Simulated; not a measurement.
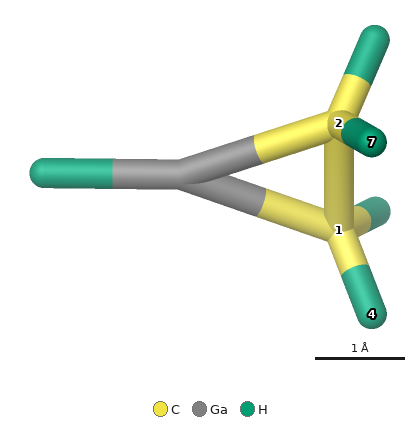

Figure 1. The structure (stick view, seen at a tilt; atoms are numbered from 1 in the order of the input). Sticks mark near contacts.

# Single-point calculation, with input and output: C₂H₅Ga

The run: single-point calculation of C₂H₅Ga. Method and program: RKS B97M-V/def2-TZVP.

The geometry comes from this level: PBE0-D4/def2-TZVP.

The input
```yaml
crystal:
  periodic: [true, true, true]
  atoms:
    - {symbol: C, position_ang: [-0.774806, 0.112522, -0.420854]}
    - {symbol: C, position_ang: [0.639056, 0.633221, -0.016639]}
    - {symbol: Ga, position_ang: [0.251242, -1.153751, 0.631705]}
    - {symbol: H, position_ang: [-0.933098, -0.063384, -1.482110]}
    - {symbol: H, position_ang: [-1.620963, 0.634082, 0.019750]}
    - {symbol: H, position_ang: [0.658862, 1.471245, 0.675894]}
    - {symbol: H, position_ang: [1.345375, 0.780986, -0.829905]}
    - {symbol: H, position_ang: [0.526432, -2.472020, 1.366259]}
basis:
  gaussian: {orbitals: def2-TZVP}
hamiltonian: {xc: {name: B97M-V}}
accuracy: high
scf: {lower_state_search: light}
```

Launched with:
```bash
dft run in.yaml --threads 2 --pin off --events-out ev --progress --plain --max-ram 4352MiB
```

What the program printed
```
Error: YAML parse error: error: line 2 column 3: crystal: missing field `lattice` (a structure is typed as `lattice` and `atoms`, a molecule's as `atoms` in Å alone, or read from a run's directory, `checkpoint`)
 --> <input>:2:3
  |
1 | crystal:
2 |   periodic: [true, true, true]
  |   ^ crystal: missing field `lattice` (a structure is typed as `lattice` and `atoms`, a molecule's as `atoms` in Å alone, or read from a run's directory, `checkpoint`)
3 |   atoms:
4 |     - {symbol: C, position_ang: [-0.774806, 0.112522, -0.420854]}
  |
```

What the run reported

| quantity | value |
| --- | --- |
| outcome | refused by the program |
| hardware | 2 threads of AMD EPYC, 23 GiB of memory available, shared host |

What went wrong

This input holds a deliberate fault: periodic. The program refused the input: “YAML parse error: error: line 2 column 3: crystal: missing field `lattice` (a structure is typed as `lattice` and `atoms`, a molecule's as `atoms` in Å alone, or read from a run's directory, `checkpoint`) --> <input>:2:3 | 1 | crystal: 2 | periodic: [true, true, true] | ^ crystal: missing field `lattice` (a structure …”

The run behind this (8 atoms in its input) lasted 0.05 s of wall time on 2 threads of AMD EPYC 9B14. The machine was shared, and the program was a development build.
